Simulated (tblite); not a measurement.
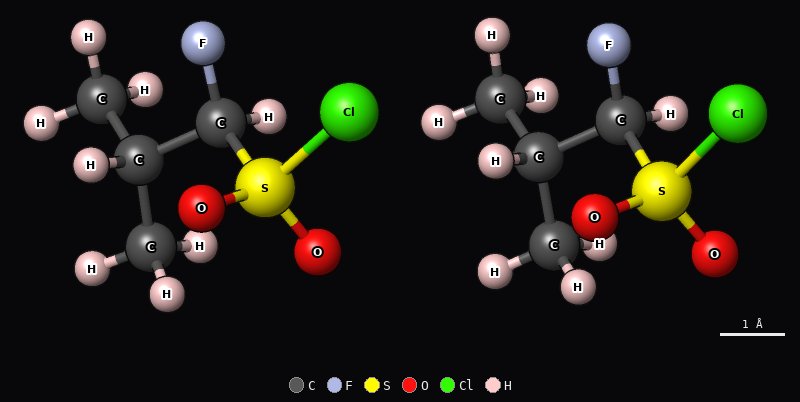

Two geometries of C4H8ClFO2S, drawn at one scale. One is the start of a relaxation, the other its converged end. The picture is a ball-and-stick view, seen from a free direction.

Level of theory: GFN2-xTB geometry optimisation, gas phase (tblite). 

Which one is relaxed?

Answer. The right one is the relaxed one. After 64 geometry steps the energy has fallen by 5.31 kcal/mol. The atom that moves furthest after the best rigid fit is an O atom (0.26 Å). Largest moves by element: O 0.26 Å, H 0.23 Å, Cl 0.18 Å, F 0.13 Å, S 0.10 Å, C 0.09 Å. Some distances before and after: C–S 1.802 → 1.846 Å, Cl–S 2.057 → 2.025 Å, C–C 1.540 → 1.514 Å, O–S 1.448 → 1.425 Å. Bond angles that change, for instance: F–C–S 110.6° → 104.9°, C–C–S 112.7° → 108.0°, C–C–F 107.7° → 112.1°.

The GFN2-xTB geometry optimisation behind this (17 atoms in its input) needed 0.87 s of wall time on one thread of Arm Neoverse N1, with a peak memory of 0.18 GiB. The host was shared, so the time is rough.
